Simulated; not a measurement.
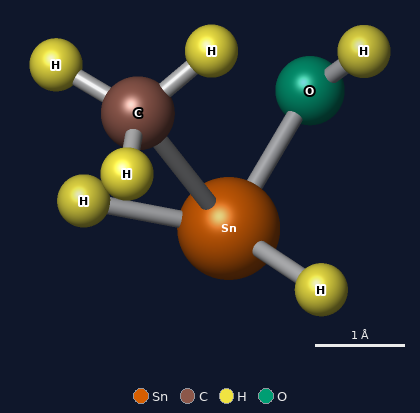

Fig. 1: The starting structure (ball-and-stick view, seen at a tilt). Sticks mark near contacts. Bond lengths as drawn: C–H 1.10 Å, C–Sn 2.51 Å, H–O 0.97 Å, H–Sn 1.70 to 1.72 Å and O–Sn 2.01 Å.

## CH$_{6}$OSn: molecular dynamics (part 1 of 4)

- system: CH$_{6}$OSn
- method: RKS B3LYP/def2-SVP

It belongs to a series of runs on one base structure; here: dynamics from the highest image of the converged band.

The input:
```yaml
crystal:
  periodic: [false, false, false]
  atoms:
    - { symbol: Sn, position_ang: [0.363611, 0.046837, -0.489337] }
    - { symbol: C, position_ang: [1.158584, -0.032358, 1.893034] }
    - { symbol: H, position_ang: [0.251282, -0.479396, 2.323598] }
    - { symbol: H, position_ang: [2.028737, -0.666226, 2.101757] }
    - { symbol: H, position_ang: [1.31213, 1.001001, 2.228506] }
    - { symbol: H, position_ang: [1.940924, -0.114873, 0.131912] }
    - { symbol: H, position_ang: [-0.657468, 1.343338, 0.003312] }
    - { symbol: O, position_ang: [-0.670465, -1.677521, -0.448046] }
    - { symbol: H, position_ang: [-1.350435, -1.665399, 0.239964] }
basis:
  gaussian: { orbitals: def2-SVP }
hamiltonian:
  xc: b3lyp
md:
  timestep: 0.5
  n_steps: 200
  ensemble: nve
  temperature: 100.0
  initial_velocities: maxwell_boltzmann
  seed: 9352
```

Machine: 2 threads of Arm Neoverse V1, 24 GiB of memory available, shared host.

Launch command:
```bash
dft run input.yaml --threads 2 --pin off --max-ram 3072MiB --backend cpu --events-out ev --progress --plain --runs-dir out
```

Output:
```
Engine: dft, aarch64-unknown-linux-gnu
Functional definition: B3LYP
  parameter a0 = 0.2
  parameter ax = 0.72
  parameter ac = 0.81
  exchange = (1 - a0 - ax)*slater_x + ax*b88_x + a0*exact_x
  correlation = (1 - ac)*vwn_rpa_c + ac*lyp_c
1001 factors; integrals over basis functions are off by at most 3.6e-4 eV
mean field evaluation 1: about -8996.9622 eV, gradient 7.4e1 eV
mean field evaluation 2: about -8951.1899 eV, gradient 1.5e2 eV
mean field evaluation 4: about -9008.4367 eV, gradient 2.5e1 eV
mean field evaluation 8: about -9010.1965 eV, gradient 2.4e-1 eV
mean field evaluation 16: about -9010.1967 eV, gradient 8.2e-5 eV
mean field -9010.19669810 eV, -331.1186213247 hartree, gradient 8.2e-5 eV, S^2 0.000000; 0 other end points of the search recorded, 0 dependent functions left out
the calculation of the forces begins
reference -9010.19693595 eV, -331.1186300652 hartree; 21, 21 occupied and 63, 63 virtual orbitals, 1001 factors
md step     0: t =     0.00 fs  T =   100.0 K  F+E_penalty+E_count = -9010.19669810 eV  E_kin = 0.090482 eV  conserved = -9010.10621611 eV  (26 SCF iters)
these checks for a lower state are left out or cut short: starts, cluster_reference, orbital_swaps, neighbouring_geometries, increment
1001 factors; integrals over basis functions are off by at most 3.6e-4 eV
mean field -9010.19480597 eV, -331.1185517899 hartree, gradient 2.3e-5 eV, S^2 0.000000; 0 other end points of the search recorded, 0 dependent functions left out
the calculation of the forces begins
reference -9010.19504413 eV, -331.1185605421 hartree; 21, 21 occupied and 63, 63 virtual orbitals, 1001 factors
md step     1: t =     0.50 fs  T =    98.0 K  F+E_penalty+E_count = -9010.19480597 eV  E_kin = 0.088636 eV  conserved = -9010.10617040 eV  (31 SCF iters)
[... from here on the SCF iterations and repeated set-up lines of each step are left out, up to the last step ...]
md step     2: t =     1.00 fs  T =    91.8 K  F+E_penalty+E_count = -9010.18915129 eV  E_kin = 0.083091 eV  conserved = -9010.10606017 eV  (31 SCF iters)
md step     3: t =     1.50 fs  T =    83.4 K  F+E_penalty+E_count = -9010.18142337 eV  E_kin = 0.075494 eV  conserved = -9010.10592954 eV  (31 SCF iters)
md step     4: t =     2.00 fs  T =    75.0 K  F+E_penalty+E_count = -9010.17364929 eV  E_kin = 0.067825 eV  conserved = -9010.10582381 eV  (25 SCF iters)
md step     5: t =     2.50 fs  T =    68.2 K  F+E_penalty+E_count = -9010.16747995 eV  E_kin = 0.061705 eV  conserved = -9010.10577456 eV  (25 SCF iters)
md step     6: t =     3.00 fs  T =    64.0 K  F+E_penalty+E_count = -9010.16368884 eV  E_kin = 0.057898 eV  conserved = -9010.10579104 eV  (25 SCF iters)
md step     7: t =     3.50 fs  T =    62.1 K  F+E_penalty+E_count = -9010.16202470 eV  E_kin = 0.056166 eV  conserved = -9010.10585826 eV  (26 SCF iters)
md step     8: t =     4.00 fs  T =    61.3 K  F+E_penalty+E_count = -9010.16145016 eV  E_kin = 0.055508 eV  conserved = -9010.10594176 eV  (26 SCF iters)
md step     9: t =     4.50 fs  T =    60.4 K  F+E_penalty+E_count = -9010.16068452 eV  E_kin = 0.054685 eV  conserved = -9010.10599959 eV  (26 SCF iters)
md step    10: t =     5.00 fs  T =    58.4 K  F+E_penalty+E_count = -9010.15885462 eV  E_kin = 0.052854 eV  conserved = -9010.10600058 eV  (26 SCF iters)
md step    11: t =     5.50 fs  T =    55.3 K  F+E_penalty+E_count = -9010.15597007 eV  E_kin = 0.050029 eV  conserved = -9010.10594146 eV  (26 SCF iters)
md step    12: t =     6.00 fs  T =    52.1 K  F+E_penalty+E_count = -9010.15296082 eV  E_kin = 0.047108 eV  conserved = -9010.10585283 eV  (25 SCF iters)
md step    13: t =     6.50 fs  T =    50.2 K  F+E_penalty+E_count = -9010.15119947 eV  E_kin = 0.045415 eV  conserved = -9010.10578462 eV  (25 SCF iters)
md step    14: t =     7.00 fs  T =    50.8 K  F+E_penalty+E_count = -9010.15173754 eV  E_kin = 0.045961 eV  conserved = -9010.10577674 eV  (25 SCF iters)
md step    15: t =     7.50 fs  T =    54.0 K  F+E_penalty+E_count = -9010.15469814 eV  E_kin = 0.048863 eV  conserved = -9010.10583484 eV  (25 SCF iters)
md step    16: t =     8.00 fs  T =    58.9 K  F+E_penalty+E_count = -9010.15918492 eV  E_kin = 0.053255 eV  conserved = -9010.10592992 eV  (25 SCF iters)
md step    17: t =     8.50 fs  T =    63.8 K  F+E_penalty+E_count = -9010.16371846 eV  E_kin = 0.057699 eV  conserved = -9010.10601931 eV  (31 SCF iters)
md step    18: t =     9.00 fs  T =    67.2 K  F+E_penalty+E_count = -9010.16689362 eV  E_kin = 0.060823 eV  conserved = -9010.10607016 eV  (31 SCF iters)
md step    19: t =     9.50 fs  T =    68.3 K  F+E_penalty+E_count = -9010.16789794 eV  E_kin = 0.061827 eV  conserved = -9010.10607086 eV  (27 SCF iters)
md step    20: t =    10.00 fs  T =    67.1 K  F+E_penalty+E_count = -9010.16670528 eV  E_kin = 0.060676 eV  conserved = -9010.10602926 eV  (31 SCF iters)
md step    21: t =    10.50 fs  T =    64.1 K  F+E_penalty+E_count = -9010.16396385 eV  E_kin = 0.058000 eV  conserved = -9010.10596379 eV  (31 SCF iters)
md step    22: t =    11.00 fs  T =    60.6 K  F+E_penalty+E_count = -9010.16070578 eV  E_kin = 0.054810 eV  conserved = -9010.10589538 eV  (31 SCF iters)
md step    23: t =    11.50 fs  T =    57.7 K  F+E_penalty+E_count = -9010.15801403 eV  E_kin = 0.052173 eV  conserved = -9010.10584076 eV  (25 SCF iters)
md step    24: t =    12.00 fs  T =    56.3 K  F+E_penalty+E_count = -9010.15675683 eV  E_kin = 0.050949 eV  conserved = -9010.10580773 eV  (25 SCF iters)
md step    25: t =    12.50 fs  T =    57.1 K  F+E_penalty+E_count = -9010.15746861 eV  E_kin = 0.051676 eV  conserved = -9010.10579230 eV  (25 SCF iters)
md step    26: t =    13.00 fs  T =    60.4 K  F+E_penalty+E_count = -9010.16041777 eV  E_kin = 0.054638 eV  conserved = -9010.10578002 eV  (26 SCF iters)
md step    27: t =    13.50 fs  T =    66.4 K  F+E_penalty+E_count = -9010.16583283 eV  E_kin = 0.060079 eV  conserved = -9010.10575348 eV  (26 SCF iters)
md step    28: t =    14.00 fs  T =    75.7 K  F+E_penalty+E_count = -9010.17416514 eV  E_kin = 0.068461 eV  conserved = -9010.10570417 eV  (26 SCF iters)
md step    29: t =    14.50 fs  T =    89.0 K  F+E_penalty+E_count = -9010.18620554 eV  E_kin = 0.080563 eV  conserved = -9010.10564232 eV  (26 SCF iters)
md step    30: t =    15.00 fs  T =   107.6 K  F+E_penalty+E_count = -9010.20292390 eV  E_kin = 0.097332 eV  conserved = -9010.10559162 eV  (25 SCF iters)
md step    31: t =    15.50 fs  T =   132.1 K  F+E_penalty+E_count = -9010.22510919 eV  E_kin = 0.119539 eV  conserved = -9010.10557047 eV  (30 SCF iters)
md step    32: t =    16.00 fs  T =   163.1 K  F+E_penalty+E_count = -9010.25310161 eV  E_kin = 0.147531 eV  conserved = -9010.10557066 eV  (31 SCF iters)
md step    33: t =    16.50 fs  T =   200.4 K  F+E_penalty+E_count = -9010.28692567 eV  E_kin = 0.181371 eV  conserved = -9010.10555457 eV  (31 SCF iters)
md step    34: t =    17.00 fs  T =   244.7 K  F+E_penalty+E_count = -9010.32686261 eV  E_kin = 0.221387 eV  conserved = -9010.10547520 eV  (31 SCF iters)
md step    35: t =    17.50 fs  T =   297.1 K  F+E_penalty+E_count = -9010.37416798 eV  E_kin = 0.268865 eV  conserved = -9010.10530249 eV  (30 SCF iters)
md step    36: t =    18.00 fs  T =   360.9 K  F+E_penalty+E_count = -9010.43154447 eV  E_kin = 0.326509 eV  conserved = -9010.10503563 eV  (30 SCF iters)
md step    37: t =    18.50 fs  T =   440.4 K  F+E_penalty+E_count = -9010.50317724 eV  E_kin = 0.398480 eV  conserved = -9010.10469755 eV  (30 SCF iters)
md step    38: t =    19.00 fs  T =   541.6 K  F+E_penalty+E_count = -9010.59440812 eV  E_kin = 0.490083 eV  conserved = -9010.10432489 eV  (27 SCF iters)
md step    39: t =    19.50 fs  T =   671.1 K  F+E_penalty+E_count = -9010.71121526 eV  E_kin = 0.607248 eV  conserved = -9010.10396722 eV  (30 SCF iters)
md step    40: t =    20.00 fs  T =   835.3 K  F+E_penalty+E_count = -9010.85951167 eV  E_kin = 0.755795 eV  conserved = -9010.10371676 eV  (30 SCF iters)
md step    41: t =    20.50 fs  T =  1039.0 K  F+E_penalty+E_count = -9011.04387646 eV  E_kin = 0.940101 eV  conserved = -9010.10377559 eV  (30 SCF iters)
md step    42: t =    21.00 fs  T =  1282.3 K  F+E_penalty+E_count = -9011.26477641 eV  E_kin = 1.160208 eV  conserved = -9010.10456820 eV  (30 SCF iters)
md step    43: t =    21.50 fs  T =  1553.7 K  F+E_penalty+E_count = -9011.51273674 eV  E_kin = 1.405859 eV  conserved = -9010.10687815 eV  (30 SCF iters)
md step    44: t =    22.00 fs  T =  1819.1 K  F+E_penalty+E_count = -9011.75779484 eV  E_kin = 1.645926 eV  conserved = -9010.11186838 eV  (29 SCF iters)
md step    45: t =    22.50 fs  T =  2005.2 K  F+E_penalty+E_count = -9011.93484037 eV  E_kin = 1.814329 eV  conserved = -9010.12051160 eV  (29 SCF iters)
md step    46: t =    23.00 fs  T =  1994.7 K  F+E_penalty+E_count = -9011.93585988 eV  E_kin = 1.804844 eV  conserved = -9010.13101549 eV  (29 SCF iters)
md step    47: t =    23.50 fs  T =  1675.7 K  F+E_penalty+E_count = -9011.64960447 eV  E_kin = 1.516217 eV  conserved = -9010.13338743 eV  (30 SCF iters)
md step    48: t =    24.00 fs  T =  1108.2 K  F+E_penalty+E_count = -9011.11488029 eV  E_kin = 1.002753 eV  conserved = -9010.11212680 eV  (30 SCF iters)
md step    49: t =    24.50 fs  T =   683.8 K  F+E_penalty+E_count = -9010.69992668 eV  E_kin = 0.618724 eV  conserved = -9010.08120258 eV  (28 SCF iters)
md step    50: t =    25.00 fs  T =   836.4 K  F+E_penalty+E_count = -9010.84553403 eV  E_kin = 0.756832 eV  conserved = -9010.08870221 eV  (28 SCF iters)
md step    51: t =    25.50 fs  T =  1466.0 K  F+E_penalty+E_count = -9011.44853517 eV  E_kin = 1.326484 eV  conserved = -9010.12205074 eV  (29 SCF iters)
md step    52: t =    26.00 fs  T =  2078.0 K  F+E_penalty+E_count = -9012.01585011 eV  E_kin = 1.880237 eV  conserved = -9010.13561323 eV  (29 SCF iters)
md step    53: t =    26.50 fs  T =  2375.4 K  F+E_penalty+E_count = -9012.27848926 eV  E_kin = 2.149312 eV  conserved = -9010.12917748 eV  (29 SCF iters)
md step    54: t =    27.00 fs  T =  2373.5 K  F+E_penalty+E_count = -9012.26633876 eV  E_kin = 2.147591 eV  conserved = -9010.11874793 eV  (29 SCF iters)
md step    55: t =    27.50 fs  T =  2198.8 K  F+E_penalty+E_count = -9012.10082995 eV  E_kin = 1.989504 eV  conserved = -9010.11132556 eV  (30 SCF iters)
md step    56: t =    28.00 fs  T =  1958.3 K  F+E_penalty+E_count = -9011.87921555 eV  E_kin = 1.771895 eV  conserved = -9010.10732077 eV  (30 SCF iters)
md step    57: t =    28.50 fs  T =  1714.1 K  F+E_penalty+E_count = -9011.65643555 eV  E_kin = 1.550926 eV  conserved = -9010.10550949 eV  (27 SCF iters)
md step    58: t =    29.00 fs  T =  1495.3 K  F+E_penalty+E_count = -9011.45778013 eV  E_kin = 1.352942 eV  conserved = -9010.10483811 eV  (29 SCF iters)
md step    59: t =    29.50 fs  T =  1312.9 K  F+E_penalty+E_count = -9011.29257042 eV  E_kin = 1.187894 eV  conserved = -9010.10467644 eV  (30 SCF iters)
md step    60: t =    30.00 fs  T =  1169.5 K  F+E_penalty+E_count = -9011.16286672 eV  E_kin = 1.058165 eV  conserved = -9010.10470196 eV  (31 SCF iters)
md step    61: t =    30.50 fs  T =  1064.6 K  F+E_penalty+E_count = -9011.06807086 eV  E_kin = 0.963308 eV  conserved = -9010.10476288 eV  (30 SCF iters)
md step    62: t =    31.00 fs  T =   997.3 K  F+E_penalty+E_count = -9011.00714490 eV  E_kin = 0.902355 eV  conserved = -9010.10478974 eV  (30 SCF iters)
md step    63: t =    31.50 fs  T =   966.9 K  F+E_penalty+E_count = -9010.97963573 eV  E_kin = 0.874881 eV  conserved = -9010.10475506 eV  (31 SCF iters)
md step    64: t =    32.00 fs  T =   974.1 K  F+E_penalty+E_count = -9010.98607414 eV  E_kin = 0.881414 eV  conserved = -9010.10465967 eV  (30 SCF iters)
md step    65: t =    32.50 fs  T =  1020.6 K  F+E_penalty+E_count = -9011.02795256 eV  E_kin = 0.923428 eV  conserved = -9010.10452490 eV  (29 SCF iters)
md step    66: t =    33.00 fs  T =  1108.6 K  F+E_penalty+E_count = -9011.10742078 eV  E_kin = 1.003043 eV  conserved = -9010.10437807 eV  (30 SCF iters)
md step    67: t =    33.50 fs  T =  1240.8 K  F+E_penalty+E_count = -9011.22690589 eV  E_kin = 1.122656 eV  conserved = -9010.10424968 eV  (30 SCF iters)
md step    68: t =    34.00 fs  T =  1419.6 K  F+E_penalty+E_count = -9011.38870142 eV  E_kin = 1.284500 eV  conserved = -9010.10420182 eV  (30 SCF iters)
md step    69: t =    34.50 fs  T =  1646.4 K  F+E_penalty+E_count = -9011.59408369 eV  E_kin = 1.489682 eV  conserved = -9010.10440217 eV  (30 SCF iters)
md step    70: t =    35.00 fs  T =  1918.3 K  F+E_penalty+E_count = -9011.84089708 eV  E_kin = 1.735672 eV  conserved = -9010.10522549 eV  (29 SCF iters)
md step    71: t =    35.50 fs  T =  2222.4 K  F+E_penalty+E_count = -9012.11819338 eV  E_kin = 2.010836 eV  conserved = -9010.10735775 eV  (30 SCF iters)
md step    72: t =    36.00 fs  T =  2525.3 K  F+E_penalty+E_count = -9012.39669900 eV  E_kin = 2.284902 eV  conserved = -9010.11179658 eV  (29 SCF iters)
md step    73: t =    36.50 fs  T =  2759.3 K  F+E_penalty+E_count = -9012.61602148 eV  E_kin = 2.496708 eV  conserved = -9010.11931386 eV  (29 SCF iters)
md step    74: t =    37.00 fs  T =  2818.5 K  F+E_penalty+E_count = -9012.67851610 eV  E_kin = 2.550268 eV  conserved = -9010.12824826 eV  (30 SCF iters)
md step    75: t =    37.50 fs  T =  2600.7 K  F+E_penalty+E_count = -9012.48337222 eV  E_kin = 2.353121 eV  conserved = -9010.13025166 eV  (30 SCF iters)
md step    76: t =    38.00 fs  T =  2142.3 K  F+E_penalty+E_count = -9012.05137587 eV  E_kin = 1.938417 eV  conserved = -9010.11295855 eV  (28 SCF iters)
md step    77: t =    38.50 fs  T =  1747.7 K  F+E_penalty+E_count = -9011.66815711 eV  E_kin = 1.581317 eV  conserved = -9010.08683995 eV  (28 SCF iters)
md step    78: t =    39.00 fs  T =  1776.8 K  F+E_penalty+E_count = -9011.69745947 eV  E_kin = 1.607690 eV  conserved = -9010.08976992 eV  (28 SCF iters)
md step    79: t =    39.50 fs  T =  2193.0 K  F+E_penalty+E_count = -9012.10061765 eV  E_kin = 1.984248 eV  conserved = -9010.11636944 eV  (28 SCF iters)
md step    80: t =    40.00 fs  T =  2619.6 K  F+E_penalty+E_count = -9012.50018597 eV  E_kin = 2.370280 eV  conserved = -9010.12990613 eV  (29 SCF iters)
md step    81: t =    40.50 fs  T =  2797.7 K  F+E_penalty+E_count = -9012.65760693 eV  E_kin = 2.531446 eV  conserved = -9010.12616048 eV  (29 SCF iters)
md step    82: t =    41.00 fs  T =  2722.0 K  F+E_penalty+E_count = -9012.58049284 eV  E_kin = 2.462907 eV  conserved = -9010.11758541 eV  (29 SCF iters)
md step    83: t =    41.50 fs  T =  2495.8 K  F+E_penalty+E_count = -9012.36918399 eV  E_kin = 2.258247 eV  conserved = -9010.11093693 eV  (29 SCF iters)
md step    84: t =    42.00 fs  T =  2215.4 K  F+E_penalty+E_count = -9012.11171547 eV  E_kin = 2.004549 eV  conserved = -9010.10716601 eV  (29 SCF iters)
md step    85: t =    42.50 fs  T =  1939.9 K  F+E_penalty+E_count = -9011.86062246 eV  E_kin = 1.755242 eV  conserved = -9010.10538089 eV  (29 SCF iters)
md step    86: t =    43.00 fs  T =  1698.5 K  F+E_penalty+E_count = -9011.64146398 eV  E_kin = 1.536830 eV  conserved = -9010.10463422 eV  (29 SCF iters)
md step    87: t =    43.50 fs  T =  1504.0 K  F+E_penalty+E_count = -9011.46516701 eV  E_kin = 1.360855 eV  conserved = -9010.10431249 eV  (28 SCF iters)
md step    88: t =    44.00 fs  T =  1362.1 K  F+E_penalty+E_count = -9011.33660667 eV  E_kin = 1.232498 eV  conserved = -9010.10410848 eV  (30 SCF iters)
md step    89: t =    44.50 fs  T =  1276.6 K  F+E_penalty+E_count = -9011.25902820 eV  E_kin = 1.155114 eV  conserved = -9010.10391456 eV  (29 SCF iters)
md step    90: t =    45.00 fs  T =  1250.9 K  F+E_penalty+E_count = -9011.23559173 eV  E_kin = 1.131863 eV  conserved = -9010.10372878 eV  (30 SCF iters)
md step    91: t =    45.50 fs  T =  1288.4 K  F+E_penalty+E_count = -9011.26933855 eV  E_kin = 1.165744 eV  conserved = -9010.10359484 eV  (30 SCF iters)
md step    92: t =    46.00 fs  T =  1391.3 K  F+E_penalty+E_count = -9011.36247198 eV  E_kin = 1.258898 eV  conserved = -9010.10357431 eV  (30 SCF iters)
md step    93: t =    46.50 fs  T =  1560.1 K  F+E_penalty+E_count = -9011.51537492 eV  E_kin = 1.411624 eV  conserved = -9010.10375093 eV  (29 SCF iters)
md step    94: t =    47.00 fs  T =  1791.6 K  F+E_penalty+E_count = -9011.72533789 eV  E_kin = 1.621074 eV  conserved = -9010.10426404 eV  (30 SCF iters)
md step    95: t =    47.50 fs  T =  2076.8 K  F+E_penalty+E_count = -9011.98453397 eV  E_kin = 1.879154 eV  conserved = -9010.10538044 eV  (29 SCF iters)
md step    96: t =    48.00 fs  T =  2396.8 K  F+E_penalty+E_count = -9012.27625050 eV  E_kin = 2.168634 eV  conserved = -9010.10761692 eV  (29 SCF iters)
md step    97: t =    48.50 fs  T =  2714.3 K  F+E_penalty+E_count = -9012.56782283 eV  E_kin = 2.455953 eV  conserved = -9010.11186984 eV  (29 SCF iters)
md step    98: t =    49.00 fs  T =  2961.8 K  F+E_penalty+E_count = -9012.79917519 eV  E_kin = 2.679931 eV  conserved = -9010.11924396 eV  (29 SCF iters)
md step    99: t =    49.50 fs  T =  3030.7 K  F+E_penalty+E_count = -9012.87168975 eV  E_kin = 2.742224 eV  conserved = -9010.12946538 eV  (30 SCF iters)
md step   100: t =    50.00 fs  T =  2793.9 K  F+E_penalty+E_count = -9012.66411797 eV  E_kin = 2.527935 eV  conserved = -9010.13618309 eV  (29 SCF iters)
md step   101: t =    50.50 fs  T =  2228.2 K  F+E_penalty+E_count = -9012.13991172 eV  E_kin = 2.016095 eV  conserved = -9010.12381626 eV  (29 SCF iters)
md step   102: t =    51.00 fs  T =  1616.5 K  F+E_penalty+E_count = -9011.55292032 eV  E_kin = 1.462681 eV  conserved = -9010.09023917 eV  (28 SCF iters)
md step   103: t =    51.50 fs  T =  1464.5 K  F+E_penalty+E_count = -9011.40471875 eV  E_kin = 1.325144 eV  conserved = -9010.07957512 eV  (28 SCF iters)
md step   104: t =    52.00 fs  T =  1913.7 K  F+E_penalty+E_count = -9011.84158974 eV  E_kin = 1.731588 eV  conserved = -9010.11000172 eV  (28 SCF iters)
md step   105: t =    52.50 fs  T =  2540.2 K  F+E_penalty+E_count = -9012.43225182 eV  E_kin = 2.298443 eV  conserved = -9010.13380891 eV  (28 SCF iters)
md step   106: t =    53.00 fs  T =  2920.4 K  F+E_penalty+E_count = -9012.77563617 eV  E_kin = 2.642480 eV  conserved = -9010.13315585 eV  (28 SCF iters)
md step   107: t =    53.50 fs  T =  2967.1 K  F+E_penalty+E_count = -9012.80779862 eV  E_kin = 2.684734 eV  conserved = -9010.12306506 eV  (28 SCF iters)
```

The B3LYP/def2-SVP dynamics run behind this (9 atoms in its input) took 6.6 min (wall time) on 2 threads of Arm Neoverse V1. The machine was shared, so the time is rough. The program was a development build.
